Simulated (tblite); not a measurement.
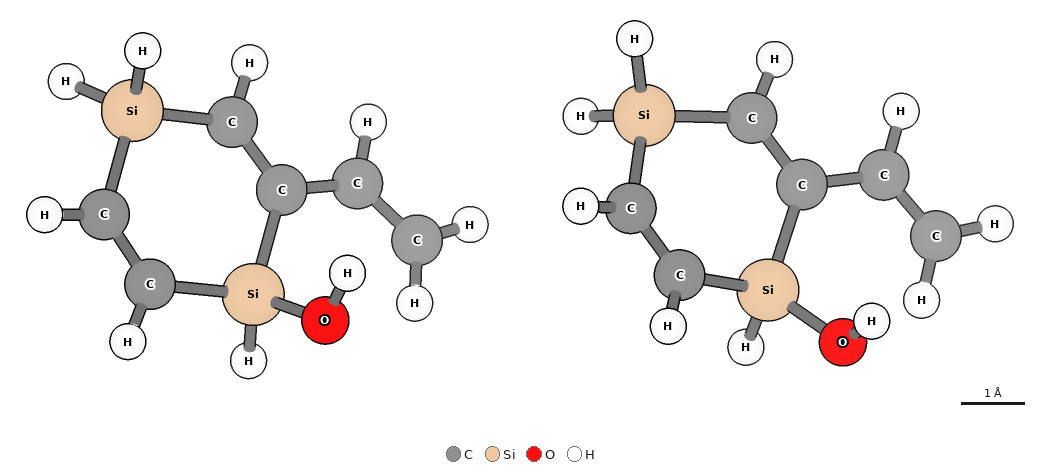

Two geometries of C₆H₁₀OSi₂, drawn at one scale. One is the start of a relaxation, the other its converged end. A ball-and-stick model, seen at a tilt.

Theory: tblite, GFN2-xTB geometry optimisation, gas phase. 

Which one is relaxed?

Answer. The right one is the relaxed one. After 150 geometry steps the energy has fallen by 4.37 kcal/mol. The atom that moves furthest after the best rigid fit is an H atom (0.82 Å). Largest moves by element: H 0.82 Å, O 0.65 Å, C 0.33 Å, Si 0.28 Å. Some distances before and after: O–Si 1.670 → 1.636 Å, C–Si 1.862 → 1.882 Å, H–Si 1.492 → 1.472 Å, H–O 0.971 → 0.953 Å. Bond angles that change, for instance: O–Si–H 108.9° → 100.5°, Si–O–H 113.7° → 121.8°, Si–C–H 109.9° → 116.0°. Among other motions, torsion angles change about C–Si by about 25°, C–Si by about 20°, O–Si by about 20°. Cost: 1.5 s on 1 thread of Intel(R) Xeon(R) Platinum 8488C, with other jobs on the host.
